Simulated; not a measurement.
## ThP: single-point calculation

ThP (2 atoms in the cell), computed with DFT PBEsol, spin-orbit coupling, plane waves, PAW.

It belongs to a series of runs on one base structure; here: volume × 1.05, atoms carried along. Figures and captions count atoms from 1; the log counts them from 0 in places.

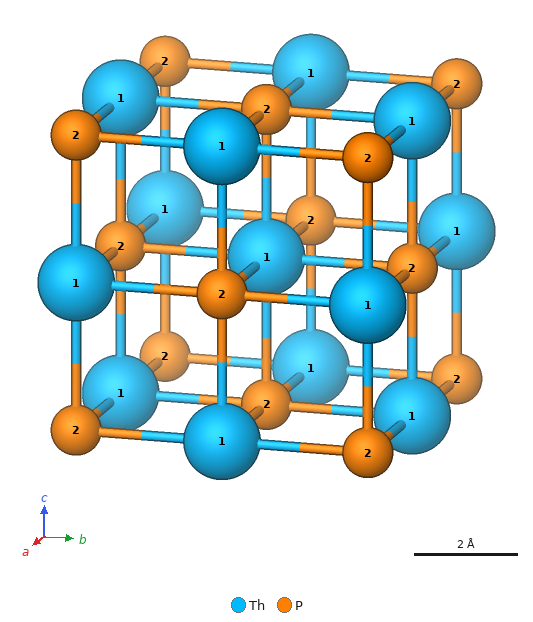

*The structure (ball-and-stick view of the cell 4 times as large as that of the calculation, set on its symmetry axes, seen slightly off an axis; atoms are numbered from 1 in the order of the input).*

## Results in brief

```csv
quantity,value
outcome,converged
space group (tolerance 0.01 Å),Fm-3m (225)
electrons treated,17
free energy,−13870.8804 eV
Fermi energy,12.444 eV
gap on the k-point mesh,none (metallic)
net moment of the cell,0.00 μB
integrated absolute moment,0.00 μB
pressure,−6.80 GPa
largest force (length of the vector),under 0.001 eV/Å
hardware,"4 threads of Arm Neoverse V1, 24 GiB of memory available, shared host"
wall time,2.8 s (CPU time 9 s)
peak memory,0.55 GiB
```

## Remarks

The cell is under a tension of 6.8 GPa at this level, so it is not at its equilibrium volume.

## Input file
```yaml
crystal:
  lattice:
    - [0.0, 2.9612710636, 2.9612710636]
    - [2.9612710636, 0.0, 2.9612710636]
    - [2.9612710636, 2.9612710636, 0.0]
  atoms:
    - { symbol: Th, position: [0.5, 0.5, 0.5] }
    - { symbol: P, position: [0.0, 0.0, 0.0] }
basis:
  ecutwfc: 420
  ecutrho_ratio: 4
kpoints:
  mp_grid: { grid: [6, 6, 6] }
hamiltonian:
  xc: pbesol
scf:
  occupations: { method: gaussian, width: 0.05 }
output:
  forces: true
  stress: true
  eigenvalues: true
  populations: true
  hubbard: { sites: [{ species: Th, l: f }] }
  topological_invariants: true
magnetization:
  noncollinear: true
  spin_orbit: true
```

Launched with:
```bash
dft run input.yaml --threads 4 --pin off --max-ram 9216MiB --backend cpu --events-out ev --progress --plain --runs-dir out
```

## Log
```
Th: projections on atomic orbitals take those of the free atom [Xe 4f14 5d10] 5f0 6s2 6p6 6d2 7s2, of charge +0.00 (hamiltonian.pseudopotentials.projection_atoms); the dataset's partial waves leave at most 4.1e-5 of an orbital's norm unspanned inside its sphere
Engine: dft, aarch64-unknown-linux-gnu
Pseudopotentials: kind: paw_fr
Pseudopotential: Th, paw_fr, valence charge 12, recommended cutoff 420 eV (normal), Th.paw#standard-fr
Pseudopotential: P, paw_fr, valence charge 5, recommended cutoff 420 eV (normal), P.paw#standard-fr
Functional definition: PBEsol
  exchange = pbesol_x
  correlation = pbesol_c
non-collinear run that drives no moment, with spin-orbit: no starting moment large enough to seed its density (crystal.atoms[].spin), no starting occupations that ask for one, no magnetisation constraint and no magnetic field, so the semilocal B_xc is pinned to zero
Crystal: 2 atoms, lattice volume = 51.936 Å³
Basis set: ecut = 420 eV, 965 PW (Γ), exchange–correlation on 60×60×60 points (8 copies of the dense FFT grid, shifted against one another)
Bands: 26, of which v1, the nominal top of the filled ones, is band 17 counted from 1 (16 counted from 0)
Symmetry: 48 space group operations + 48 with time reversal
Magnetic group: BNS 225.117 (UNI 1619), of the structure as read, at distance tolerance 3.7e-5 Å
k-points: 16 of 216
Projection manifold: j_resolved (fully-relativistic pseudo-atomic orbitals)
Non-local potential: Th, projectors of the file, l = 0: 3, l = 1: 4, l = 2: 4, l = 3: 6
Non-local potential: P, projectors of the file, l = 0: 2, l = 1: 4, l = 2: 4
PAW form: soft (Blöchl's): semilocal exchange-correlation on the pseudo side does not see the compensation charge
PAW frozen core: Th, regenerated for the run's functional, and the local potential with it (the file was generated under x = pbe(κ = 0.804, μ = 0.2195149727645171), c = pbe(β = 0.06672455060314922))
PAW frozen core: P, regenerated for the run's functional, and the local potential with it (the file was generated under x = pbe(κ = 0.804, μ = 0.2195149727645171), c = pbe(β = 0.06672455060314922))
PAW one-centre angular grid: Th, 590 points (default); XC on 64 Gauss nodes
PAW one-centre angular grid: P, 110 points (default); XC on 64 Gauss nodes
Initial density: superposition of atomic densities (chi_scale 0.1, normalization cell, long waves kept (reshape's long-wave potential 0.00 eV rms))
Initial wavefunctions: pseudopotential atomic-orbital guess
Functional: x = pbesol(κ = 0.804, μ = 0.12345679012345678), c = pbesol(β = 0.046)
SCF iter   1: F=—  HF=-13870.997525 eV  |F-HF|=—  |Δ(HF+E_count)|=         —  Δρ=2.40e-2  dr2=4.66e-1  dr2_m=0.00e0 (ungated)  ethr=3.10e-3  |M|=0.00e0 ∫|m|=0.00e0 μB  |m|>n=0.0e0 m-floor=0.0e0 τ_xc=0.0e0  β_m=0.30  ⟨swp⟩=6.4  Hψ=1282  notcnv=0
preconditioner: auto → none  [insulator: Δε(μ)=0.186 eV  Ē_g=9.723 eV  σ=0.050 eV  W_gap=0.89  n_scr=14 (ndim 8)  ℏωp=18.6 eV  f_vac=0.000  D(μ)=0.45/eV (n_scr^D=0)  ε∞_Penn≈4.7]
SCF iter   2: F=—  HF=-13870.887315 eV  |F-HF|=—  |Δ(HF+E_count)|=   1.10e-1  Δρ=1.35e-2  dr2=6.84e-2  dr2_m=0.00e0 (ungated)  ethr=2.74e-3  |M|=0.00e0 ∫|m|=0.00e0 μB  |m|>n=0.0e0 m-floor=0.0e0 τ_xc=0.0e0  β_m=0.37  ⟨swp⟩=3.2  Hψ=401  notcnv=0  defer=60
SCF iter   3: F=—  HF=-13870.881419 eV  |F-HF|=—  |Δ(HF+E_count)|=   5.90e-3  Δρ=7.11e-3  dr2=1.59e-2  dr2_m=0.00e0 (ungated)  ethr=4.03e-4  |M|=0.00e0 ∫|m|=0.00e0 μB  |m|>n=0.0e0 m-floor=0.0e0 τ_xc=0.0e0  β_m=0.57  ⟨swp⟩=2.8  Hψ=256  notcnv=0  defer=60
SCF iter   4: F=—  HF=-13870.880480 eV  |F-HF|=—  |Δ(HF+E_count)|=   9.38e-4  Δρ=4.87e-4  dr2=2.33e-4  dr2_m=0.00e0 (ungated)  ethr=9.36e-5  |M|=0.00e0 ∫|m|=0.00e0 μB  |m|>n=0.0e0 m-floor=0.0e0 τ_xc=0.0e0  β_m=0.57  ⟨swp⟩=1.8  Hψ=203  notcnv=0  defer=60
SCF iter   5: F=—  HF=-13870.880431 eV  |F-HF|=—  |Δ(HF+E_count)|=   4.91e-5  Δρ=1.56e-4  dr2=1.08e-5  dr2_m=0.00e0 (ungated)  ethr=1.37e-6  |M|=0.00e0 ∫|m|=0.00e0 μB  |m|>n=0.0e0 m-floor=0.0e0 τ_xc=0.0e0  β_m=0.75  ⟨swp⟩=3.1  Hψ=356  notcnv=0  defer=60
SCF iter   6: F=—  HF=-13870.880427 eV  |F-HF|=—  |Δ(HF+E_count)|=   4.01e-6  Δρ=2.83e-5  dr2=9.56e-7  dr2_m=0.00e0 (ungated)  ethr=6.34e-8  |M|=0.00e0 ∫|m|=0.00e0 μB  |m|>n=0.0e0 m-floor=0.0e0 τ_xc=0.0e0  β_m=0.66  ⟨swp⟩=2.5  Hψ=354  notcnv=0  defer=60
SCF iter   7: F=—  HF=-13870.880427 eV  |F-HF|=—  |Δ(HF+E_count)|=   2.23e-7  Δρ=1.40e-5  dr2=2.29e-7  dr2_m=0.00e0 (ungated)  ethr=5.88e-10  |M|=0.00e0 ∫|m|=0.00e0 μB  |m|>n=0.0e0 m-floor=0.0e0 τ_xc=0.0e0  β_m=0.83  ⟨swp⟩=14.6  Hψ=1342  notcnv=0
SCF iter   8: F=-13870.880427 eV  HF=-13870.880427 eV  |F-HF|=6.04e-9  |Δ(HF+E_count)|=   7.02e-8  Δρ=2.35e-6  dr2=6.58e-9  dr2_m=0.00e0 (ungated)  ethr=5.88e-10  |M|=0.00e0 ∫|m|=0.00e0 μB  |m|>n=0.0e0 m-floor=0.0e0 τ_xc=0.0e0  ⟨swp⟩=6.2  Hψ=881  notcnv=0
Converged-ψ floor refinement (derivative, response, wavefunction or occupation consumer): ⟨swp⟩=11.6  Hψ=2828  notcnv=0
SCF 1 converged in 8 iterations: F = -13870.880427 eV  dr2 = 6.58e-9
  greatest PAW one-centre occupation: 0.978 electrons in one spin orbital (limit 2), on the Th atom at site 0 (counted from 0), in its partial waves of l = 0
```

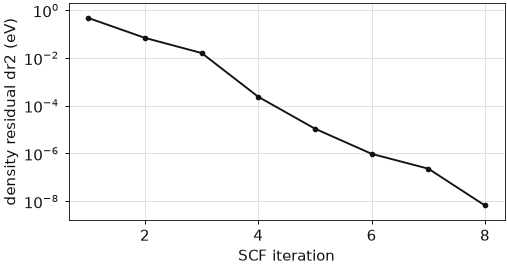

*Convergence of the self-consistent field: density residual dr2 against the SCF iteration.*

The residual falls at every step.

```
SCF converged after 8 iterations
Magnetization: |M| = 0.0000 μB,  M = (+0.0000, +0.0000, +0.0000) μB
Absolute magnetization: 0.0000 μB (∫|m|)
  site 0: m = (+0.0000, +0.0000, +0.0000) μB, |m| = 0.0000 μB  (R = 1.22 Å)
  site 1: m = (+0.0000, +0.0000, +0.0000) μB, |m| = 0.0000 μB  (R = 1.22 Å)
Free energy (F): -13870.880427 eV
Harris-Foulkes:  -13870.880427 eV  (|F-HF|=6.04e-9)
Internal energy: -13870.879874 eV  (E = F + TS)
E sigma→0 (E₀):  -13870.880150 eV
Entropy (-TS):   -0.000553 eV (-0.277 meV/atom)
Fermi energy:    12.443781 eV
--- Per-component energies (eV) ---
  E_band       = -16.577539
  E_kinetic    = 296.176291
  E_local      = -417.706893  (includes V_loc(G=0)·N_el)
  E_nonlocal   = 190.305820
  E_hartree    = 104.406864
  E_xc         = -448.566197
  E_vxc        = -239.185850  (∫ρ·V_xc dr)
  E_paw        = -12494.760931  (= ΣΔE_a)
  E_vpaw       = -54.981629  (= ΣTr[D̂ρ^β])
  E_aug_tail   = 0.000002  (compensation charges beyond the density's cutoff)
  E_ewald      = -1100.917261
  E_core_change = 0.182430  (= ΣΔE_core)
  E_smearing   = -0.000553  (= −TS)
  E_closure    = 0.000000  (closes the sum)
  Σ components = -13870.880427   (vs F -13870.880427, Δ=0.00e0)
--- Forces (eV/Å), atoms counted from 1 ---
  atom   1  Th     0.00000000    -0.00000000     0.00000000
  atom   2  P     -0.00000000     0.00000000     0.00000000
  max |Σ_I F_I| component: 1.82e-29 eV/Å
--- Stress (GPa, compression-positive) ---
       -6.795663      -0.000000      -0.000000
        0.000000      -6.795663       0.000000
       -0.000000      -0.000000      -6.795663
  P = ⅓ Tr σ = -6.7957 GPa (-67.957 kbar)
--- Band table (eV; the first three rows and the last of 16) ---
  k-point 0: bands = ["-27.1670", "-27.1670", "-10.8037", "-10.8037", "-3.0520", "-3.0520", "-3.0520", "-3.0520", "1.4494", "1.4494", "10.6241", "10.6241", "10.8164", "10.8164", "10.8164", "10.8164", "12.4146", "12.4146", "12.4146", "12.4146", "12.6974", "12.6974", "13.6059", "13.6059", "13.6489", "13.6489"]
  k-point 1: bands = ["-27.1586", "-27.1586", "-10.8385", "-10.8385", "-3.3254", "-3.3254", "-3.0744", "-3.0744", "1.9685", "1.9685", "9.6205", "9.6205", "10.1156", "10.1156", "10.1483", "10.1483", "12.3926", "12.3926", "12.8133", "12.8133", "12.9425", "12.9425", "14.0700", "14.0700", "14.1651", "14.1651"]
  k-point 2: bands = ["-27.1417", "-27.1417", "-10.9085", "-10.9085", "-3.7634", "-3.7634", "-3.1185", "-3.1185", "3.0007", "3.0007", "8.0406", "8.0406", "9.3229", "9.3229", "9.3569", "9.3569", "12.7772", "12.7772", "13.5367", "13.5367", "13.5973", "13.5973", "14.5144", "14.5144", "14.6079", "14.6079"]
  k-point 15: bands = ["-27.1223", "-27.1223", "-10.9744", "-10.9744", "-3.7289", "-3.7289", "-3.5331", "-3.5331", "2.4291", "2.4291", "9.2236", "9.2236", "9.7930", "9.7930", "10.4649", "10.4649", "12.0702", "12.0702", "13.6929", "13.6929", "14.1881", "14.1881", "14.6028", "14.6028", "14.7323", "14.7323"]
--- Löwdin populations: 2 sites ---
  site symbol       q [e]
     0     Th     11.7377
     1      P      5.1988
  spilling = 0.003735 (of n_electrons = 17.000000)
--- Occupation matrices: 1 shell (Löwdin-built; ε = 2.00e-2, provisional) ---
  Th0 f_5F: site group Oh (m-3m)
  Th0 f_5F spinor Tr n = 0.5365  λ = 0.022 0.022 0.027 0.027 0.027 0.027 0.029 0.029 0.049 0.049 0.057 0.057 0.057 0.057  [8× xyz 0.25 (T2u 0.74) E5/2u(0.50) | 6× z3 0.33 (T1u 0.99) G3/2u(0.67)]
  Tr n, λ and their labels are of the run-group-symmetrised matrices; stabiliser: 96 of 96 elements of G0×{1,Θ} (closed), max defect 3.6e-16 at τ = 4.2e-3
--- Topological invariants of the lowest 17 bands, as many as the electrons (of this functional, at the state reached) ---
  no Z2 indices: the filled and the empty bands touch
  bands 17 and 18 are not found separated in these cells of the mesh, within one of each symmetry-equivalent set of those that the search began with, neighbours on one line: 28
    smallest gap kept 0 eV, known to 3.7e-4 eV, at k = (0.3333, 0.3333, 0.5000) in reciprocal vectors, cells: 28
  smallest direct gap kept (no minimum is searched for): 0 eV, known to 3.7e-4 eV, at k = (0.0000, 0.0000, 0.0000) in reciprocal vectors
  plane       ν
  k1 = 0      –   in a cell that reaches it, or an image of one, bands 17 and 18 touch: smallest gap kept 0 eV, known to 3.7e-4 eV, at k = (0.0000, 0.0000, 0.0000) in reciprocal vectors
  k1 = 1/2    –   in a cell that reaches it, or an image of one, bands 17 and 18 touch: smallest gap kept 0 eV, known to 3.7e-4 eV, at k = (0.0000, 0.0000, 0.5000) in reciprocal vectors
  k2 = 0      –   in a cell that reaches it, or an image of one, bands 17 and 18 touch: smallest gap kept 0 eV, known to 3.7e-4 eV, at k = (0.0000, 0.0000, 0.0000) in reciprocal vectors
  k2 = 1/2    –   in a cell that reaches it, or an image of one, bands 17 and 18 touch: smallest gap kept 0 eV, known to 3.7e-4 eV, at k = (0.0000, 0.0000, 0.5000) in reciprocal vectors
  k3 = 0      –   in a cell that reaches it, or an image of one, bands 17 and 18 touch: smallest gap kept 0 eV, known to 3.7e-4 eV, at k = (0.0000, 0.0000, 0.0000) in reciprocal vectors
  k3 = 1/2    –   in a cell that reaches it, or an image of one, bands 17 and 18 touch: smallest gap kept 0 eV, known to 3.7e-4 eV, at k = (0.0000, 0.0000, 0.5000) in reciprocal vectors
```

## File populations.tsv
```
# site	symbol	l	j	q
# orbitals = lowdin
# n_electrons = 17.000000
# spilling = 0.003735
# projection_atom_Th: [Xe 4f14 5d10] 5f0 6s2 6p6 6d2 7s2
0	Th	0_6S	0.5	1.949538
0	Th	0_7S	0.5	0.506598
0	Th	1_6P	0.5	1.994176
0	Th	1_6P	1.5	3.970998
0	Th	2_6D	1.5	1.173299
0	Th	2_6D	2.5	1.606591
0	Th	3_5F	2.5	0.252044
0	Th	3_5F	3.5	0.284433
1	P	0_3S	0.5	1.422489
1	P	1_3P	0.5	1.272217
1	P	1_3P	1.5	2.504117
```

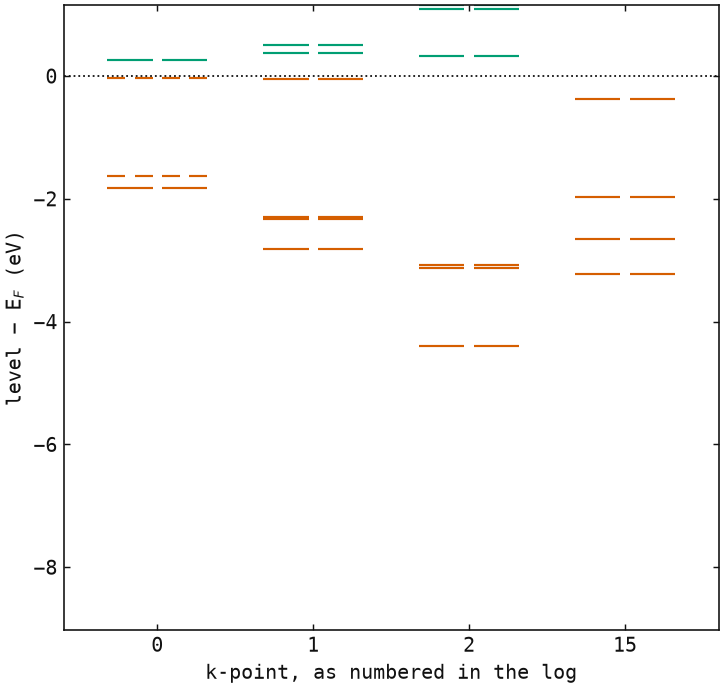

*Kohn–Sham levels near the Fermi level (dotted) at the few k-points that the log prints; levels within 0.02 eV of each other stand side by side.*

The system is metallic on the full mesh.
